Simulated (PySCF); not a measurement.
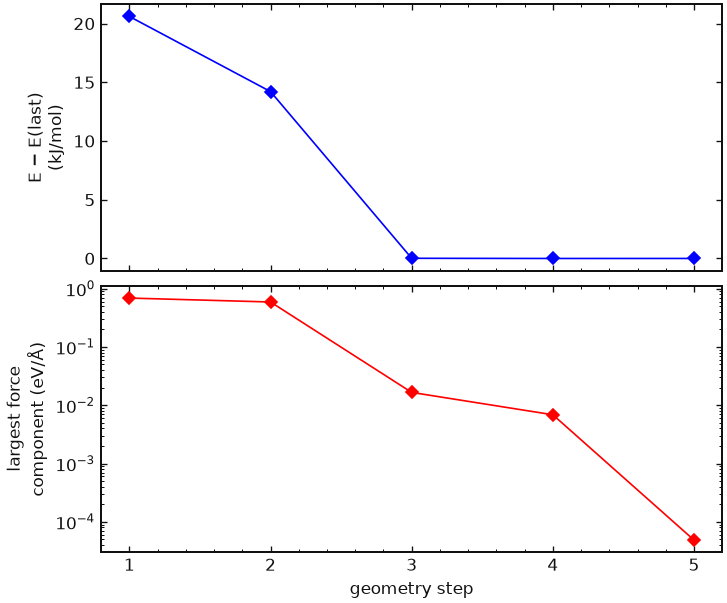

History of a geometry optimisation. The start has point group D∞h, which is kept. A held symmetry can leave a saddle point.

Rb2Se molecule; RKS-based PBE0, Se def2-TZVP, Rb def2-TZVP with ECP28; non-relativistic Hamiltonian with scalar-relativistic core potentials; density fitting (PySCF 2.14.0).

How did the optimisation end?

Answer. The optimisation met its thresholds at geometry 5, counting the start as the first. The energy fell by about 21 kJ/mol from the first step to the last. The largest force component goes from about 0.69 eV/Å at the start to 5 × 10⁻⁵ eV/Å at the end.

Run time: the PySCF run behind this (3 atoms in its input) took 9.4 s (wall time) on 4 threads (processor not recorded).
